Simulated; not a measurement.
**C₂H₈BIn: density, localisation and related maps**

Input file:

```
crystal:
  periodic: [false, false, false]
  atoms:
    - {symbol: C, position_ang: [-0.316271, 1.728609, -0.626649]}
    - {symbol: C, position_ang: [1.530822, -0.101681, -1.535589]}
    - {symbol: B, position_ang: [-0.012906, 0.271726, -1.286862]}
    - {symbol: In, position_ang: [-2.481316, -0.320868, -1.414924]}
    - {symbol: H, position_ang: [-1.379495, 2.002517, -0.448004]}
    - {symbol: H, position_ang: [0.176648, 1.810256, 0.357257]}
    - {symbol: H, position_ang: [0.088438, 2.529031, -1.269497]}
    - {symbol: H, position_ang: [2.097379, -0.082196, -0.587368]}
    - {symbol: H, position_ang: [1.674010, -1.098898, -1.983563]}
    - {symbol: H, position_ang: [2.009295, 0.633034, -2.207701]}
    - {symbol: H, position_ang: [-0.652559, 0.164597, -2.410191]}
    - {symbol: H, position_ang: [-0.552066, -0.654642, -0.556356]}
basis:
  gaussian: {orbitals: def2-TZVPD}
output: {forces: true, orbitals: {seedname: orbitals}}
hamiltonian: {xc: {name: PBE0}}
total_charge: 0
```

Launched as:

```sh
dft run input.yaml --threads 2 --pin off --max-ram 4350MiB --events-out events.jsonl --progress --plain --runs-dir runs
```

Geometry: B3LYP-D3(BJ)/def2-SVP; core potentials replace the inner electrons of In.

Level of theory: isolated molecule in a Gaussian basis; Kohn-Sham density functional theory, functional PBE0.

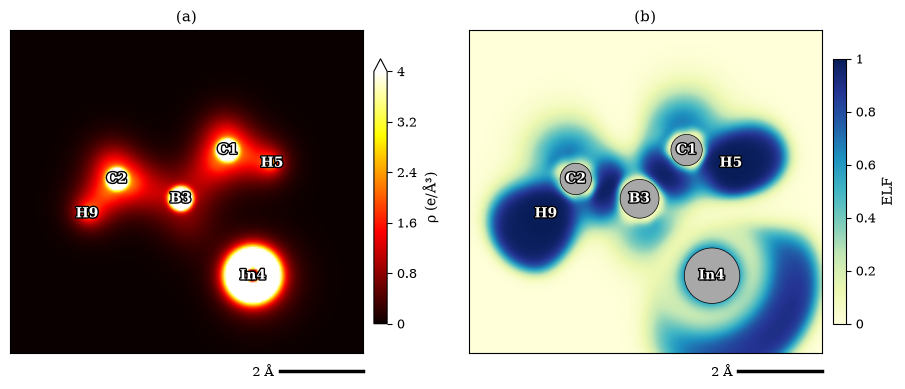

Figure 1. (a) electron density; (b) ELF on the plane of atoms C2, B3 and In4. Grey discs cover the atomic cores in the ELF map.

> Interpret the plot.

The section cuts through C, B, In and H sites. C–B (1.61 Å): ρ at the midpoint is about 1.3 e/Å³; the ELF peaks at about 1 between the atoms (a shared electron pair). In–B (2.54 Å): ρ at the midpoint is about 0.28 e/Å³; the ELF is about 0.15 at the midpoint. C–H (1.10 Å): ρ at the midpoint is about 1.9 e/Å³; the ELF climbs to about 1 towards the hydrogen, as it does in any bond to H (a covalent bond by its length).

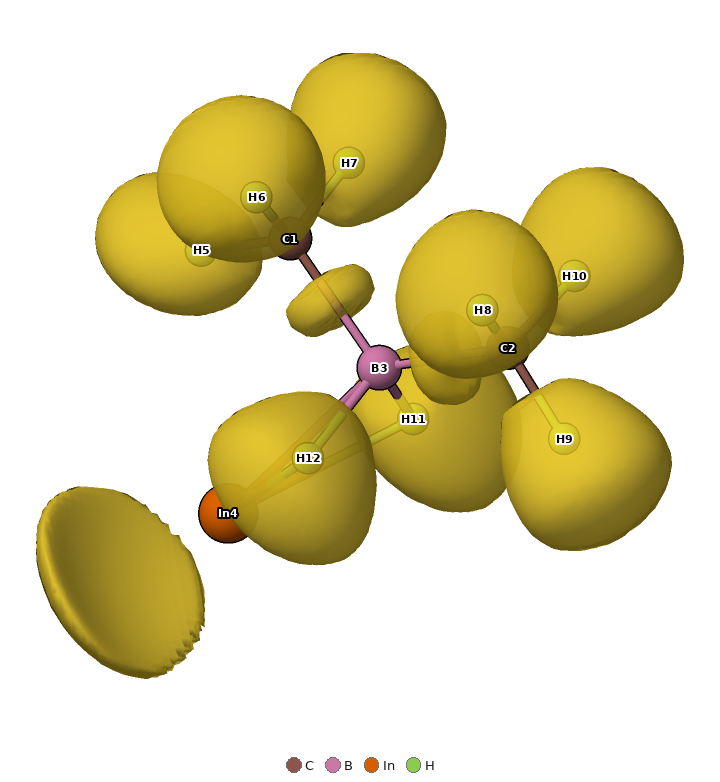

Figure 2. Isosurface of the electron localisation function at 0.85 (yellow), seen at a tilt. Core shells and regions of very low density are left out.

> Where are the electrons localised?

The ELF exceeds this value in two regions between bonded B–C atoms (shared pairs), eight regions around hydrogen nuclei and one lobe on In, pointing away from the bonds (lone pairs).

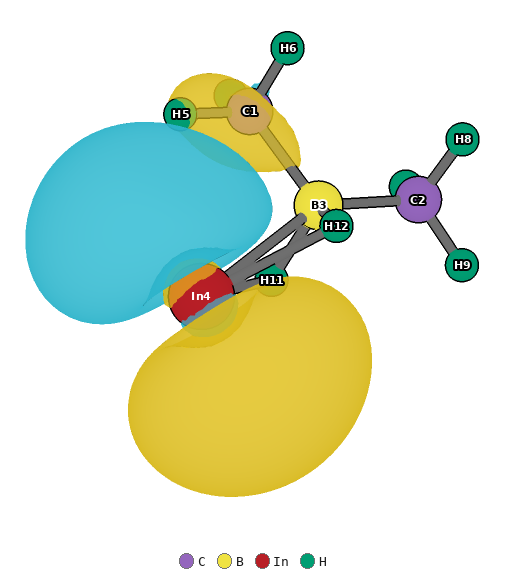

Figure 3. One frontier orbital at ±0.08 Å⁻³ᐟ² (yellow and cyan are the two phases), seen at a tilt.

> Which orbital is it: HOMO or LUMO?

The LUMO, at −1.77 eV. Its weight (Hirshfeld) is mainly on In4 (about 85 %).

Cost: the run behind this (12 atoms in its input) needed 10 s (wall time) on 2 threads of Arm Neoverse V1. The host was shared with other jobs. The program was a development build.
